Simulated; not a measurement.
```yaml
atoms:
  - { symbol: C, position_ang: [-0.0578, -1.2245, 1.6358] }
  - { symbol: C, position_ang: [0.6189, 1.3751, 1.0580] }
  - { symbol: P, position_ang: [2.5048, -0.9518, -0.6691] }
  - { symbol: Si, position_ang: [0.4684, -0.2569, 0.0723] }
  - { symbol: Si, position_ang: [0.1651, 0.3919, 2.6358] }
  - { symbol: H, position_ang: [1.9828, -2.0780, -1.3794] }
  - { symbol: H, position_ang: [2.4972, -0.1019, -1.8192] }
  - { symbol: H, position_ang: [-0.5727, -0.2242, -0.9997] }
  - { symbol: H, position_ang: [-1.0908, -1.6051, 1.6086] }
  - { symbol: H, position_ang: [0.6057, -2.0542, 1.9242] }
  - { symbol: H, position_ang: [-1.0823, 0.8657, 3.3067] }
  - { symbol: H, position_ang: [1.2649, 0.3292, 3.6423] }
  - { symbol: H, position_ang: [1.6184, 1.8364, 1.0594] }
  - { symbol: H, position_ang: [-0.1143, 2.1465, 0.7748] }
```

Geometry: B3LYP-D3(BJ)/def2-SVP.

The calculation used an electronic-structure code, isolated molecule in a Gaussian basis; Kohn-Sham density functional theory, functional PBE0.

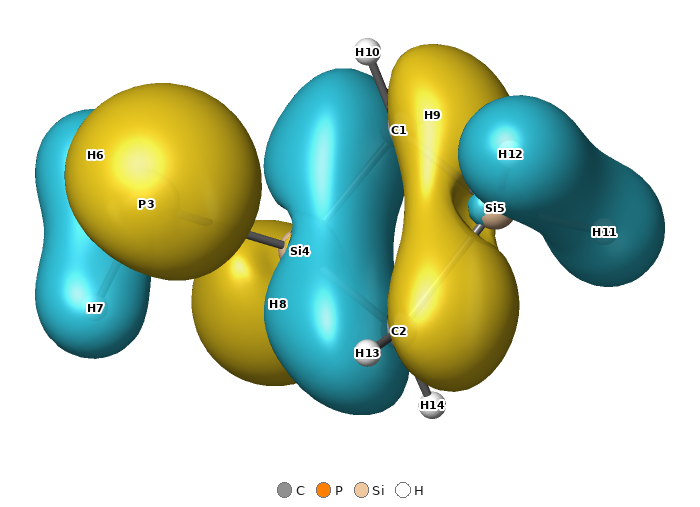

C$_{2}$H$_{9}$PSi$_{2}$. The HOMO−1 at ±0.08 Å⁻³ᐟ² (yellow and cyan are the two phases), seen at a tilt.

Q: What is the character of this orbital?

A: It lies mainly on P3 (about 20 %), C1 (about 15 %), C2 (about 15 %), Si4 (about 15 %), Si5 (about 10 %) and H8 (about 10 %). Its energy is −7.65 eV.

The run behind this (14 atoms in its input) needed 14 s of wall time on 2 threads of Arm Neoverse N1. The command was `dft run input.yaml --threads 2 --pin off --max-ram 4350MiB --events-out events.jsonl --progress --plain --runs-dir runs`. The host was shared, so the time is rough. The program was a development build.
